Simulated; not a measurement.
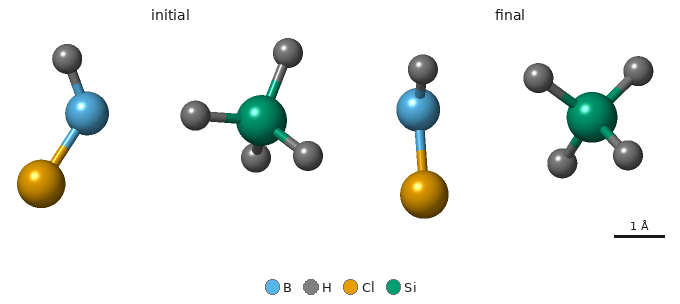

The structure of BSiH5Cl (multiplicity 2) before (left) and after (right) a relaxation, at one scale.

A ball-and-stick model, seen at a tilt.

The run was meant to prepare an end point of a later path (reaction) calculation, from a guessed geometry; whether the relaxed structure still is that end point isn't judged here.

These are results of UKS BHLYP-D4/6-31G* in the program, not measurements.

The input:
```yaml
crystal:
  periodic: [false, false, false]
  atoms:
    - { symbol: B, position_ang: [-0.087239, -0.00742, -0.470409] }
    - { symbol: H, position_ang: [0.023252, 0.000395, 1.929183] }
    - { symbol: H, position_ang: [0.974834, 0.001195, -1.000463] }
    - { symbol: Cl, position_ang: [-1.560296, 0.004954, -1.380758] }
    - { symbol: Si, position_ang: [0.019125, 0.000281, 3.400463] }
    - { symbol: H, position_ang: [-0.733533, -1.171607, 3.894719] }
    - { symbol: H, position_ang: [1.40586, -0.063948, 3.90861] }
    - { symbol: H, position_ang: [-0.622303, 1.236151, 3.895855] }
magnetization:
  spin_polarized: true
  initial_magnetization: 1
basis:
  gaussian: { orbitals: "6-31G*" }
hamiltonian:
  xc: { name: BHLYP }
  dispersion: d4
relax:
  f_tol: 0.03
  max_steps: 50
output:
  orbitals: {}
```

Run as
```bash
dft run input.yaml --threads 1 --pin off --max-ram 2048MiB --backend cpu --events-out ev --progress --plain --runs-dir out
```

Question: What changed between the two?

Answer: The largest move after the best rigid fit is that of Cl4, 1.02 Å. Largest moves by element: Cl 1.02 Å, H 0.80 Å, B 0.44 Å, Si 0.24 Å. Some distances before and after: H2–Si5 1.471 → 1.478 Å, B1–Cl4 1.732 → 1.727 Å, Si5–H6 1.478 → 1.473 Å. The energy falls by 2.81 kcal/mol in 30 accepted moves (34 points after the start). Largest force component: 0.4 eV/Å at the start, 0.016 eV/Å at the end. The line search rejected the trial steps at points 15, 16, 19, 30 of the run, counted from 0. The forces were under the threshold at step 6 (counted from 0), but the run went on from there. Cost: 72 s on 1 thread of Intel(R) Xeon(R) 6975P-C (Granite Rapids), on a shared host, peak memory 0.18 GiB.

Limits of the set-up: the start holds two separate molecules, 2.4 Å apart at their closest, whose relative position is a soft coordinate.
